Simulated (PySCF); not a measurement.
Geometry relaxation of H₂

The run: geometry relaxation of H₂. Method and program: RKS PBE0-D4/def2-TZVP, density fitting (PySCF 2.14.0).

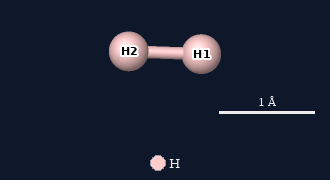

**Figure 1.** The starting structure (ball-and-stick view, seen at a tilt; atoms are numbered from 1 in the order of the input).

## Input
```python
import json, numpy as np
from pyscf import gto, scf, dft, mp, cc
EV, BOHR = 27.211386245988, 0.529177210903
mol = gto.M(atom="""
H -0.375801 -1.807319 -0.231852
H 0.336680 -2.049293 -0.421430
""", basis="def2-tzvp", charge=0, spin=0, max_memory=7225, verbose=0)
def mean_field(mol, dm=None):
    mf = dft.RKS(mol, xc="pbe0").density_fit()
    mf.conv_tol = 1e-9; mf.grids.level = 4
    mf.kernel(dm0=dm)
    if not mf.converged: mf = mf.newton().run(mf.mo_coeff, mf.mo_occ)
    assert mf.converged
    return mf
def d4(mol):
    from pyscf.dispersion.dftd4 import DFTD4Dispersion
    real = gto.M(atom=[(mol.atom_pure_symbol(i), mol.atom_coord(i)) for i in range(2)], unit='B', charge=mol.charge, spin=None, basis='def2-svp', verbose=0)
    r = DFTD4Dispersion(real, xc="pbe0", atm=True).get_dispersion(grad=True); return r["energy"], r["gradient"]
def energy_and_gradient(mol, dm=None):
    mf = mean_field(mol, dm); e, g = d4(mol)
    return mf, (mf.e_tot + e) * EV, (mf.nuc_grad_method().kernel()[:2] + g) * EV / BOHR
out = {}
# rational-function steps on a BFGS-updated Hessian; the first Hessian (eV/A^2) comes from GFN2-xTB
H = np.load("h0.npy"); x = mol.atom_coords(unit="A").ravel(); dm = old = None; trust = 0.2; steps = []
for it in range(90):
    mol.set_geom_(x.reshape(-1, 3), unit="A"); mf, e, g = energy_and_gradient(mol, dm); g = g.ravel(); dm = mf.make_rdm1()
    print(f"relax step {it + 1}: E = {e:.6f} eV, largest force component {abs(g).max():.4f} eV/A", flush=True); steps.append([e, x.reshape(-1, 3).tolist(), (-g).reshape(-1, 3).tolist()])
    if abs(g).max() < 0.008: out['converged'] = True; break
    if old is not None:
        s, z = x - old[0], g - old[1]
        if s @ z > 1e-8: H = H + np.outer(z, z) / (s @ z) - np.outer(H @ s, H @ s) / (s @ H @ s)
        trust = max(0.03, trust / 2) if e > old[2] + 1e-4 else min(0.35, trust * 1.3)
    w, V = np.linalg.eigh(H); w = np.maximum(abs(w), 0.08); f = V.T @ g; M = np.diag(np.append(w, 0.0)); M[-1, :-1] = M[:-1, -1] = f
    dx = V @ (-f / (w - np.linalg.eigvalsh(M)[0])); big = np.linalg.norm(dx.reshape(-1, 3), axis=1).max(); dx *= min(1, trust / big)
    old = (x, g, e); x = x + dx
out.update(energy=e, forces=steps[-1][2], positions=steps[-1][1], steps=steps)
out['s2'] = mf.spin_square()[0]; out['nelec'] = mol.nelec
print(f"Total energy {out['energy']:.6f} eV, <S^2> {out['s2']:.4f}")
json.dump(out, open("out.json", "w"), default=float)
```

Launched with:
```bash
OMP_NUM_THREADS=4 python run.py
```

## What the program printed
```
relax step 1: E = -31.775621 eV, largest force component 0.9026 eV/A
relax step 2: E = -31.789767 eV, largest force component 0.2546 eV/A
relax step 3: E = -31.790790 eV, largest force component 0.0241 eV/A
relax step 4: E = -31.790800 eV, largest force component 0.0006 eV/A
```

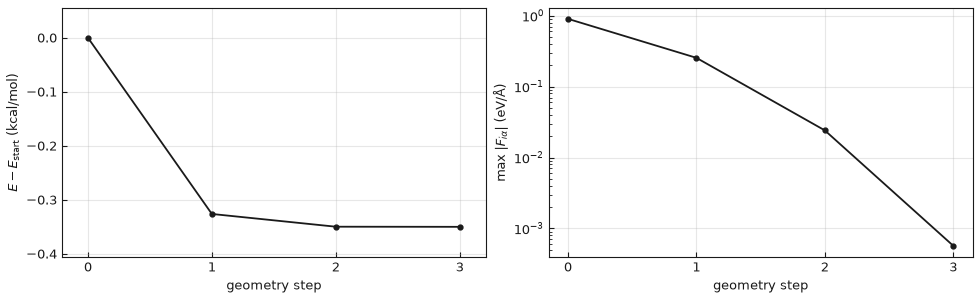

**Figure 2.** Progress of the relaxation, step by step (the first geometry is step 0 here and step 1 in the log). The largest moves after the best rigid fit, 0.015 Å, are those of H1 and H2. Among the contacts that change: H1–H2 0.776 → 0.746 Å. After 3 geometry steps the energy has fallen by 0.35 kcal/mol. Largest force component: 0.9 eV/Å at the start, 0.00057 eV/Å at the end. (Atoms are counted from 1 in the order of the input.)

```
Total energy -31.790800 eV, <S^2> 0.0000
```

## Trajectory as extended XYZ (Å, eV, eV/Å), 4 frames, from step=1 to step=4
```
2
Properties=species:S:1:pos:R:3:forces:R:3 step=1 energy=-31.77562
H    -0.3758   -1.8073   -0.2319    0.9026  -0.3065  -0.2402
H     0.3367   -2.0493   -0.4214   -0.9026   0.3065   0.2402
2
Properties=species:S:1:pos:R:3:forces:R:3 step=2 energy=-31.78977
H    -0.3586   -1.8132   -0.2364   -0.2546   0.0865   0.0677
H     0.3195   -2.0434   -0.4168    0.2546  -0.0865  -0.0677
2
Properties=species:S:1:pos:R:3:forces:R:3 step=3 energy=-31.79079
H    -0.3625   -1.8119   -0.2356    0.0241  -0.0082  -0.0064
H     0.3233   -2.0447   -0.4177   -0.0241   0.0082   0.0064
2
Properties=species:S:1:pos:R:3:forces:R:3 step=4 energy=-31.79080
H    -0.3621   -1.8120   -0.2355    0.0006  -0.0002  -0.0002
H     0.3230   -2.0446   -0.4177   -0.0006   0.0002   0.0002
```

## Results in brief

- outcome: converged
- total energy: −31.7908 eV
- largest force (length of the vector) at the end: 0.001 eV/Å
- hardware: 4 threads of Oxide Virtual Turin-like, 27 GiB of memory available, shared host
- wall time: 1.7 s (CPU time 3.2 s)
- peak memory: 0.17 GiB
